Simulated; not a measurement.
## K8Nb8O24H: single-point calculation (part 1 of 2)

- system: K8Nb8O24H (defect cell, 41 atoms in the cell)
- method: DFT, HSE06, PAW, plane waves (unnamed code)

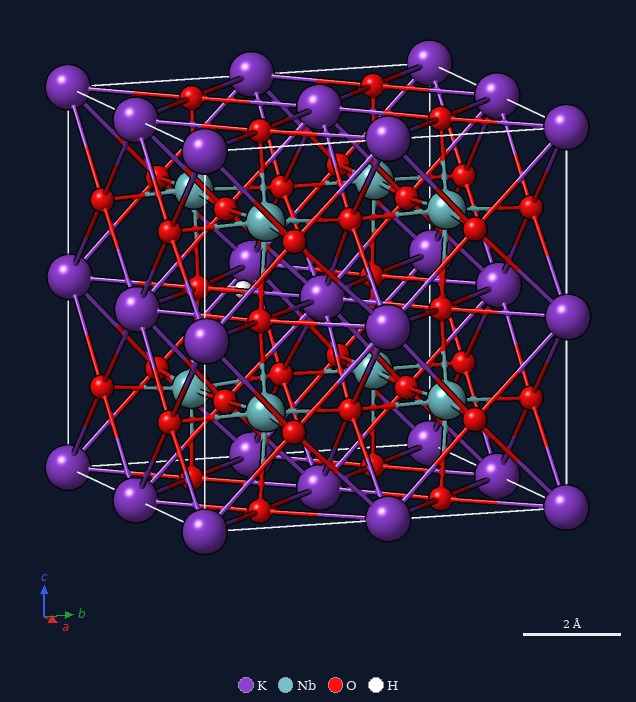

*The input geometry (ball-and-stick view of the cell of the calculation, seen slightly off an axis).*

The input:
```yaml
crystal:
  lattice:
    - [7.972960, 0.000000, 0.000000]
    - [0.000000, 7.972960, 0.000000]
    - [0.000000, 0.000000, 7.972960]
  atoms:
    - { symbol: K, position: [0.007761, 0.996504, 0.001885] }
    - { symbol: K, position: [0.008106, 0.001044, 0.502828] }
    - { symbol: K, position: [0.007418, 0.503953, 0.003097] }
    - { symbol: K, position: [0.990889, 0.510063, 0.504063] }
    - { symbol: K, position: [0.507494, 0.994763, 0.000487] }
    - { symbol: K, position: [0.505250, 0.999676, 0.501827] }
    - { symbol: K, position: [0.507131, 0.502707, 0.001665] }
    - { symbol: K, position: [0.520127, 0.506623, 0.502628], spin: 0.111 }
    - { symbol: Nb, position: [0.263184, 0.241574, 0.236270], spin: 0.111 }
    - { symbol: Nb, position: [0.262703, 0.247958, 0.759900], spin: 0.111 }
    - { symbol: Nb, position: [0.261211, 0.744612, 0.254111] }
    - { symbol: Nb, position: [0.261109, 0.747908, 0.752239] }
    - { symbol: Nb, position: [0.762907, 0.257511, 0.258195] }
    - { symbol: Nb, position: [0.762632, 0.257531, 0.759424] }
    - { symbol: Nb, position: [0.760680, 0.759309, 0.257190] }
    - { symbol: Nb, position: [0.760425, 0.759050, 0.758544] }
    - { symbol: O, position: [0.248464, 0.247667, 0.998751] }
    - { symbol: O, position: [0.248745, 0.266274, 0.498004], spin: 0.111 }
    - { symbol: O, position: [0.251176, 0.747948, 0.999493] }
    - { symbol: O, position: [0.249378, 0.745930, 0.499538] }
    - { symbol: O, position: [0.751214, 0.246067, 0.997024] }
    - { symbol: O, position: [0.750362, 0.246307, 0.496879] }
    - { symbol: O, position: [0.750012, 0.746644, 0.997408] }
    - { symbol: O, position: [0.750716, 0.747995, 0.497068] }
    - { symbol: O, position: [0.000879, 0.244964, 0.246268] }
    - { symbol: O, position: [0.000892, 0.246670, 0.747814] }
    - { symbol: O, position: [0.999415, 0.746713, 0.247619] }
    - { symbol: O, position: [0.999130, 0.747330, 0.748423] }
    - { symbol: O, position: [0.500821, 0.243761, 0.244237], spin: 0.111 }
    - { symbol: O, position: [0.500279, 0.245946, 0.749069], spin: 0.111 }
    - { symbol: O, position: [0.501238, 0.745825, 0.248031] }
    - { symbol: O, position: [0.501391, 0.746200, 0.747030] }
    - { symbol: O, position: [0.251068, 0.998276, 0.254689] }
    - { symbol: O, position: [0.251292, 0.999396, 0.746227] }
    - { symbol: O, position: [0.250474, 0.494297, 0.256626], spin: 0.111 }
    - { symbol: O, position: [0.250413, 0.496217, 0.748148], spin: 0.111 }
    - { symbol: O, position: [0.750645, 0.996664, 0.246198] }
    - { symbol: O, position: [0.750169, 0.996930, 0.747259] }
    - { symbol: O, position: [0.750939, 0.495977, 0.247063] }
    - { symbol: O, position: [0.750729, 0.496272, 0.747373] }
    - { symbol: H, position: [0.251638, 0.389071, 0.485444], spin: 0.111 }
  symmetry: { detect: false }
kpoints:
  mp_grid: { grid: [1, 1, 1], shift: [0.25, 0.25, 0.25] }
hamiltonian:
  xc: hse06
magnetization:
  spin_polarized: true
scf:
  occupations: { method: fermi_dirac, width: 0.01 }
output:
  forces: true
  eigenvalues: true
  populations: true
  eigenstates: { kpoints: [[0.25, 0.25, 0.25]], e_range: [-6.0, 6.0], localisation: true }
```

Run as:
```bash
dft run in.yaml --threads 8 --pin off --max-ram 13300MiB --runs-dir r --events-out ev --progress --plain
```

Log:
```
Pseudopotentials: kind: paw
Functional definition: HSE06
  parameter a = 0.25
  parameter omega = 0.11/bohr
  exchange = pbe_x - a*pbe_x_sr(omega) + a*exact_x_sr(omega)
  correlation = pbe_c
Crystal: 41 atoms, lattice volume = 506.826 Å³
Basis set: ecut = 420 eV, 9843 PW (Γ), exchange–correlation on 108×108×108 points (8 copies of the dense FFT grid, shifted against one another)
Bands: 202, of which v1, the nominal top of the filled ones, is band 161 counted from 1 (160 counted from 0)
Symmetry: 1 space group operations
k-points: 1
Non-local potential: K, projectors of the file, l = 0: 3, l = 1: 2, l = 2: 2
Non-local potential: Nb, projectors of the file, l = 0: 3, l = 1: 2, l = 2: 2, l = 3: 1
Non-local potential: O, projectors of the file, l = 0: 2, l = 1: 2, l = 2: 1
Non-local potential: H, projectors of the file, l = 0: 2, l = 1: 1
PAW form: soft (Blöchl's): semilocal exchange-correlation on the pseudo side does not see the compensation charge
PAW frozen core: K, regenerated for the run's functional, and the local potential with it (the file was generated under x = pbe(κ = 0.804, μ = 0.2195149727645171), c = pbe(β = 0.06672455060314922))
PAW frozen core: Nb, regenerated for the run's functional, and the local potential with it (the file was generated under x = pbe(κ = 0.804, μ = 0.2195149727645171), c = pbe(β = 0.06672455060314922))
PAW frozen core: O, regenerated for the run's functional, and the local potential with it (the file was generated under x = pbe(κ = 0.804, μ = 0.2195149727645171), c = pbe(β = 0.06672455060314922))
PAW one-centre angular grid: K, 110 points (default); XC on 64 Gauss nodes
PAW one-centre angular grid: Nb, 590 points (default); XC on 64 Gauss nodes
PAW one-centre angular grid: O, 110 points (default); XC on 96 Gauss nodes
PAW one-centre angular grid: H, 110 points (default); XC on 64 Gauss nodes
Initial density: superposition of atomic densities (chi_scale 0.1, normalization cell, long waves kept (reshape's long-wave potential 0.05 eV rms))
Starting moments: Σ|m| = 0.999 μB on 9 of 41 sites
Initial wavefunctions: pseudopotential atomic-orbital guess
Functional: x = pbe(κ = 0.804, μ = 0.2195149727645171), c = pbe(β = 0.06672455060314922), warm-up for x = pbe(κ = 0.804, μ = 0.2195149727645171) + 0.25 (exact − pbe) at short range (hse, ω = 0.20786987370883472 Å⁻¹), c = pbe(β = 0.06672455060314922); HSE06 as pw.x's `hse` composes it (authors' and Libxc's form: `xc: wpbeh`)
iter 1 solved again at ethr=1.24e-2 eV; its pass at ethr=1.00e-1 eV (dr2=3.97e1 eV) is discarded
SCF iter   1: F=—  HF=-62405.901561 eV  |F-HF|=—  |Δ(HF+E_count)|=         —  Δρ=3.96e-2 (↑3.78e-2 ↓3.96e-2)  dr2=4.03e1  dr2_m=6.81e-2  M=0.541 μB ∫|m|=0.592 μB  β_m=0.30  ethr=1.24e-2  ⟨swp⟩=8.0  Hψ=2063  notcnv=0
preconditioner: auto → none  [insulator: Δε(μ)=0.023 eV  Ē_g=13.924 eV  σ=0.010 eV  W_gap=0.52  n_scr=146 (ndim 8)  ℏωp=25.6 eV  f_vac=0.000  D(μ)=40.35/eV (n_scr^D=460)]
SCF iter   2: F=—  HF=-62395.691377 eV  |F-HF|=—  |Δ(HF+E_count)|=    1.02e1  Δρ=2.24e-2 (↑2.24e-2 ↓2.23e-2)  dr2=6.14e0  dr2_m=6.79e-2  M=0.953 μB ∫|m|=1.001 μB  β_m=0.30  ethr=1.24e-2  ⟨swp⟩=7.0  Hψ=997  notcnv=0
SCF iter   3: F=—  HF=-62394.791934 eV  |F-HF|=—  |Δ(HF+E_count)|=   8.99e-1  Δρ=1.31e-2 (↑1.28e-2 ↓1.31e-2)  dr2=1.94e0  dr2_m=3.79e-2  M=0.993 μB ∫|m|=1.040 μB  β_m=0.30  ethr=1.91e-3  ⟨swp⟩=8.0  Hψ=1094  notcnv=0  defer=2
SCF iter   4: F=—  HF=-62394.821963 eV  |F-HF|=—  |Δ(HF+E_count)|=   3.00e-2  Δρ=7.13e-3 (↑7.13e-3 ↓6.45e-3)  dr2=6.91e-1  dr2_m=2.79e-2  M=1.000 μB ∫|m|=1.066 μB  β_m=0.30  ethr=6.06e-4  ⟨swp⟩=8.0  Hψ=1071  notcnv=0  defer=2
SCF iter   5: F=—  HF=-62394.847597 eV  |F-HF|=—  |Δ(HF+E_count)|=   2.56e-2  Δρ=4.02e-3 (↑4.02e-3 ↓3.97e-3)  dr2=1.25e-1  dr2_m=1.42e-2  M=1.000 μB ∫|m|=1.075 μB  β_m=0.30  ethr=2.15e-4  ⟨swp⟩=7.0  Hψ=948  notcnv=0  defer=2
SCF iter   6: F=—  HF=-62394.894625 eV  |F-HF|=—  |Δ(HF+E_count)|=   4.70e-2  Δρ=1.68e-3 (↑1.68e-3 ↓1.59e-3)  dr2=1.54e-2  dr2_m=7.89e-3  M=1.000 μB ∫|m|=1.085 μB  β_m=0.30  ethr=3.90e-5  ⟨swp⟩=7.0  Hψ=970  notcnv=0  defer=2
SCF iter   7: F=—  HF=-62394.901180 eV  |F-HF|=—  |Δ(HF+E_count)|=   6.55e-3  Δρ=1.20e-3 (↑1.20e-3 ↓1.08e-3)  dr2=2.43e-3  dr2_m=4.99e-3  M=1.000 μB ∫|m|=1.100 μB  β_m=0.30  ethr=4.80e-6  ⟨swp⟩=7.0  Hψ=1031  notcnv=0  defer=6
Mixer restart at iter 7: flushing history
spin-set hold released at iteration 7 (site moments contracting): the magnetisation degrees of freedom join the quasi-Newton model from the next iteration; the mixer history was flushed
SCF iter   8: F=—  HF=-62394.903886 eV  |F-HF|=—  |Δ(HF+E_count)|=   2.71e-3  Δρ=8.90e-4 (↑8.90e-4 ↓8.33e-4)  dr2=1.04e-3  dr2_m=2.95e-3  M=1.000 μB ∫|m|=1.113 μB  β_m=0.55  ethr=7.57e-7  ⟨swp⟩=6.5  Hψ=920  notcnv=0  defer=4
SCF iter   9: F=—  HF=-62394.908383 eV  |F-HF|=—  |Δ(HF+E_count)|=   4.50e-3  Δρ=6.86e-4 (↑6.86e-4 ↓4.92e-4)  dr2=8.88e-3  dr2_m=8.96e-4  M=1.000 μB ∫|m|=1.142 μB  β_m=0.46  ethr=3.24e-7  ⟨swp⟩=7.5  Hψ=1236  notcnv=0  defer=3
SCF iter  10: F=—  HF=-62394.907953 eV  |F-HF|=—  |Δ(HF+E_count)|=   4.30e-4  Δρ=1.64e-4 (↑1.44e-4 ↓1.64e-4)  dr2=1.61e-4  dr2_m=7.63e-5  M=1.000 μB ∫|m|=1.165 μB  β_m=0.53  ethr=3.24e-7  ⟨swp⟩=6.5  Hψ=1169  notcnv=0  defer=3
SCF iter  11: F=—  HF=-62394.908024 eV  |F-HF|=—  |Δ(HF+E_count)|=   7.11e-5  Δρ=1.27e-4 (↑1.27e-4 ↓1.16e-4)  dr2=3.39e-4  dr2_m=2.26e-5  M=1.000 μB ∫|m|=1.172 μB  β_m=0.43  ethr=5.01e-8  ⟨swp⟩=5.0  Hψ=1019  notcnv=0  defer=1
SCF iter  12: F=—  HF=-62394.907978 eV  |F-HF|=—  |Δ(HF+E_count)|=   4.58e-5  Δρ=5.58e-5 (↑5.58e-5 ↓4.24e-5)  dr2=2.17e-5  dr2_m=8.29e-6  M=1.000 μB ∫|m|=1.175 μB  β_m=0.47  ethr=5.01e-8  ⟨swp⟩=4.5  Hψ=865  notcnv=0  defer=1
SCF iter  13: F=—  HF=-62394.907981 eV  |F-HF|=—  |Δ(HF+E_count)|=   3.25e-6  Δρ=3.49e-5 (↑3.00e-5 ↓3.49e-5)  dr2=1.26e-5  dr2_m=2.94e-6  M=1.000 μB ∫|m|=1.176 μB  β_m=0.44  ethr=6.77e-9  ⟨swp⟩=3.5  Hψ=884  notcnv=0
iter 14 solved again at ethr=3.54e-10 eV; its pass at ethr=3.94e-9 eV (dr2=1.14e-6 eV) is discarded
SCF iter  14: F=-62394.907981 eV  HF=-62394.907981 eV  |F-HF|=4.71e-7  |Δ(HF+E_count)|=   8.36e-8  Δρ=1.38e-5 (↑1.33e-5 ↓1.38e-5)  dr2=1.16e-6  dr2_m=6.46e-7  M=1.000 μB ∫|m|=1.177 μB  ethr=3.54e-10  ⟨swp⟩=3.0  Hψ=1512  notcnv=0
SCF 1 stopped early in 14 iterations: F = -62394.907981 eV  dr2 = 1.16e-6
  greatest PAW one-centre occupation: 0.999 electrons in one spin orbital (limit 2), on the Nb atom at site 14 (counted from 0), in its partial waves of l = 0
Initial density: handed on by an earlier stage of this run
Starting moments: Σ|m| = 0.999 μB on 9 of 41 sites; this step starts from the density that it was given
Initial wavefunctions: those handed on with the density
Functional: x = pbe(κ = 0.804, μ = 0.2195149727645171) + 0.25 (exact − pbe) at short range (hse, ω = 0.20786987370883472 Å⁻¹), c = pbe(β = 0.06672455060314922); HSE06 as pw.x's `hse` composes it (authors' and Libxc's form: `xc: wpbeh`)
Exchange kernel: α = 0.2500, screened, ω = 0.2079 Å⁻¹, Wigner–Seitz truncation, v(0) = 776.4164 eV·Å³, q-mesh 1×1×1, nearest image of the exchange supercell L = 7.97 Å, pair-density grid 40×40×40, without the augmentation charges, whose exchange is taken in its separable form (sized by the pseudopotential files, 54×54×54 at the most)
Frozen-core exchange: fock
SCF iter   1: F=—  HF=-62414.674159 eV  |F-HF|=—  |Δ(HF+E_count)|=         —  Δρ=8.40e-3 (↑8.26e-3 ↓8.40e-3)  dr2=2.28e0  dr2_m=1.14e-3  M=1.000 μB ∫|m|=1.222 μB  β_m=0.30  ethr=3.63e-9  ⟨swp⟩=16.0  Hψ=2906  notcnv=0
preconditioner: auto → none  [insulator: Δε(μ)=0.926 eV  Ē_g=15.164 eV  σ=0.010 eV  W_gap=1.00  n_scr=146 (ndim 8)  ℏωp=25.6 eV  f_vac=0.014  D(μ)=0.00/eV (n_scr^D=0)]
SCF iter   2: F=—  HF=-62414.182017 eV  |F-HF|=—  |Δ(HF+E_count)|=   4.92e-1  Δρ=4.06e-3 (↑4.06e-3 ↓4.05e-3)  dr2=3.10e-1  dr2_m=1.57e-3  M=1.000 μB ∫|m|=1.250 μB  β_m=0.35  ethr=3.63e-9  ⟨swp⟩=7.0  Hψ=2297  notcnv=0
SCF iter   6: F=—  HF=-62414.145371 eV  |F-HF|=—  |Δ(HF+E_count)|=   2.09e-4  Δρ=3.17e-4 (↑3.17e-4 ↓2.38e-4)  dr2=2.01e-3  dr2_m=1.03e-4  M=1.000 μB ∫|m|=1.293 μB  β_m=0.46  ethr=3.63e-9  ⟨swp⟩=5.0  Hψ=1697  notcnv=0
SCF iter   7: F=—  HF=-62414.145109 eV  |F-HF|=—  |Δ(HF+E_count)|=   2.62e-4  Δρ=1.79e-4 (↑1.79e-4 ↓9.96e-5)  dr2=1.52e-4  dr2_m=4.24e-5  M=1.000 μB ∫|m|=1.298 μB  β_m=0.57  ethr=3.63e-9  ⟨swp⟩=5.0  Hψ=1455  notcnv=0
SCF iter   8: F=-62414.145096 eV  HF=-62414.145126 eV  |F-HF|=3.02e-5  |Δ(HF+E_count)|=   1.66e-5  Δρ=8.19e-5 (↑8.19e-5 ↓6.87e-5)  dr2=5.19e-5  dr2_m=1.45e-5  M=1.000 μB ∫|m|=1.301 μB  ethr=3.63e-9  ⟨swp⟩=5.0  Hψ=1251  notcnv=0
SCF 2 stopped early in 8 iterations: F = -62414.145096 eV  dr2 = 5.19e-5
  Residual-converged pass: ⟨swp⟩=3.0  Hψ=974  notcnv=0  max |occ|·‖R‖ = 5.0e-6 eV (tolerance 6.7e-6 eV)  dr2=5.19e-5  dr2_m=1.45e-5  dr2_onsite=4.98e-6  max |Δocc| = 0.0e0
  greatest PAW one-centre occupation: 1.000 electrons in one spin orbital (limit 2), on the Nb atom at site 14 (counted from 0), in its partial waves of l = 0
hybrid outer 1: dexx = +1.815e-1 eV, tail = 2.33e-4 eV
```

The HSE06 single point behind this (41 atoms in its input) took 2 min of wall time on 8 threads of Intel Xeon 6975P-C. The host was shared with other jobs. The unnamed code was a development build.
